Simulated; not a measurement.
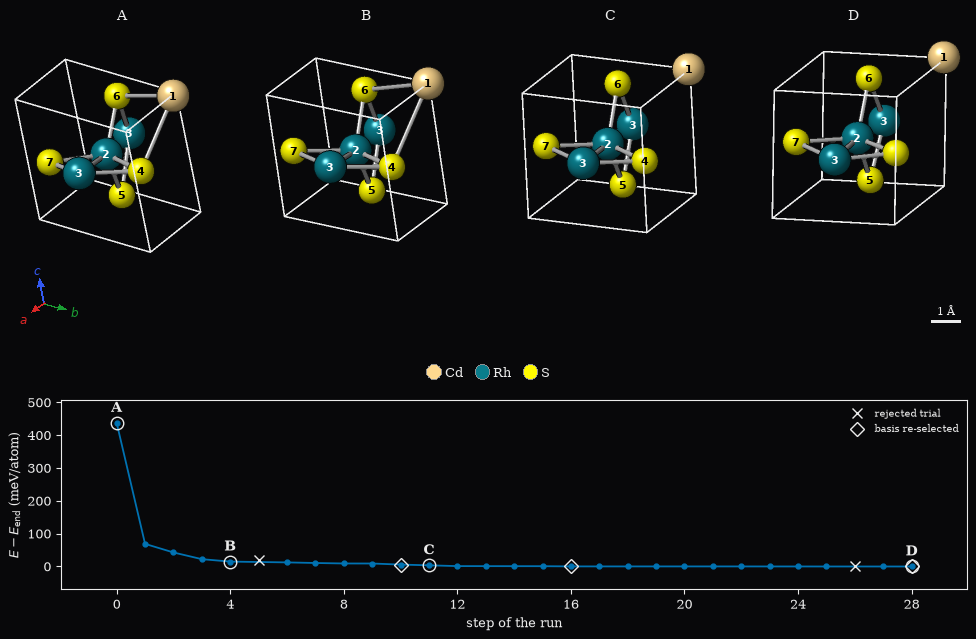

Frames of a relaxation of solid CdRh$_{2}$S$_{4}$ (built on the SrAl2Te4-97 type type), marked on the history of the run. A ball-and-stick model of the cell of the calculation, reduced to other axes, seen slightly off an axis. Lengths and directions refer to the drawn axes.

Case: shaken.

All numbers below come from an electronic-structure code, DFT, PBEsol, plane waves, PAW.

The input:
```yaml
crystal:
  lattice:
    - [-3.5863652826, 3.5502294123, 2.6783347392]
    - [3.5584554196, -3.569247675, 2.6662625695]
    - [3.6255273439, 3.6084097364, -2.704155929]
  atoms:
    - { symbol: Cd, position: [0.0011323465, -0.0185798304, -0.0265406317] }
    - { symbol: Rh, position: [0.0061472054, 0.4940357757, 0.5081891223] }
    - { symbol: Rh, position: [0.5012034384, -0.0331134688, 0.5081899644] }
    - { symbol: S, position: [0.1068873486, 0.9538109798, 0.5017568615] }
    - { symbol: S, position: [0.5745270446, 0.0883145011, 0.1511239414] }
    - { symbol: S, position: [0.9779938472, 0.4677447507, 0.8664634542] }
    - { symbol: S, position: [0.4519613502, 0.6309387015, 0.5069199303] }
kpoints:
  mp_grid: { grid: [4, 4, 4] }
hamiltonian:
  xc: pbesol
scf:
  occupations: { method: fermi_dirac, width: 0.05 }
relax:
  f_tol: 0.01
  cell: {}
  max_steps: 120
```

Command:
```bash
dft run input.yaml --threads 4 --pin off --max-ram 4608MiB --backend cpu --events-out ev --progress --plain --runs-dir out
```

Q: What happens along the run?

A: The energy falls by 438 meV per atom in 23 accepted moves (28 points after the start). Largest force component: 11 eV/Å at the start, 0.0028 eV/Å at the end. The pressure goes from 12.18 to 0.01 GPa. The line search rejected the trial steps at points 5, 26 of the run, counted from 0. The SCF was repeated 3 times at an unchanged geometry on a basis and grid sized afresh for the cell, which shifted the energy by 3.3 meV per atom at most. The largest move relative to the cell is that of S6, 0.46 Å roughly along [0 −3 −1]. By element the largest moves are S 0.46 Å, Rh 0.28 Å, Cd 0.22 Å. The drawn cell changes as follows: a 5.345 → 5.247 Å (−1.8 %), b 5.702 → 6.122 Å (+7.4 %), c 5.727 → 6.122 Å (+6.9 %), α 77.6° → 62.3°, β 62.9° → 64.9°, γ 62.2° → 64.9°; the volume changes by +10.0 %. Some distances before and after: Cd1–S6 2.778 → 3.793 Å, Cd1–S4 2.915 → 3.760 Å, Cd1–S5 3.145 → 3.760 Å, Cd1–S7 3.257 → 3.793 Å. Near contacts open, among them: Cd1–S6 (2.78 → 3.79 Å). Bond angles that change, for instance: S4–Cd1–S5 74.3° → 92.8°, S5–Cd1–S7 138.4° → 121.2°, Cd1–S5–Rh3 91.7° → 77.1°. The space group (tolerance 0.01 Å) goes from P1 (No. 1) to C2 (No. 5). Cost: 2.6 min on 4 threads of Arm Neoverse V1, with other jobs on the host, peak memory 0.6 GiB. Energy changes below include the shifts from bases selected anew. From step 0 to 4: S7 moves most (0.31 Å), volume +0.8 %, energy −423 meV per atom. From step 4 to 11: S atoms move most (0.14 Å), volume +5.5 %, energy −11.4 meV per atom. From step 11 to 28: S atoms move most (0.08 Å), volume +3.4 %, energy −3.6 meV per atom.

```
step  E − E(0), meV/atom  largest force component, eV/Å  pressure, GPa  volume, Å³/atom                      note
   0                0.00                        10.7352          12.18           19.631                          
   1             -368.66                         1.8485           0.43           19.342                          
   2             -394.83                         1.2421          -0.67           19.379                          
   3             -415.27                         0.2804           0.19           19.697                          
   4             -422.67                         0.0876          -0.16           19.794                          
   5             -417.44                         0.3900           1.58           20.101                  rejected
   6             -425.12                         0.0378          -0.17           20.058                          
   7             -426.93                         0.0548           0.28           20.212                          
   8             -428.41                         0.0248           0.31           20.441                          
   9             -428.51                         0.0072          -0.01           20.537                          
  10             -431.79                         0.0096           0.27           20.537  same geometry, new basis
  11             -434.04                         0.0104           0.12           20.888                          
  12             -436.43                         0.0234           0.20           21.265                          
  13             -436.53                         0.0482          -0.01           21.591                          
  14             -436.66                         0.0547           0.03           21.519                          
  15             -436.70                         0.0061           0.00           21.513                          
  16             -437.30                         0.0061           0.03           21.513  same geometry, new basis
  17             -437.37                         0.0129           0.04           21.631                          
  18             -437.38                         0.0138           0.01           21.663                          
  19             -437.38                         0.0118          -0.01           21.684                          
  20             -437.39                         0.0127          -0.01           21.683                          
  21             -437.39                         0.0113          -0.02           21.686                          
  22             -437.42                         0.0102          -0.01           21.675                          
  23             -437.48                         0.0139          -0.01           21.661                          
  24             -437.50                         0.0101          -0.04           21.685                          
  25             -437.58                         0.0058           0.02           21.633                          
  26             -437.58                         0.0161          -0.02           21.603                  rejected
  27             -437.60                         0.0028           0.01           21.604                          
  28             -437.62                         0.0028           0.01           21.604  same geometry, new basis
```
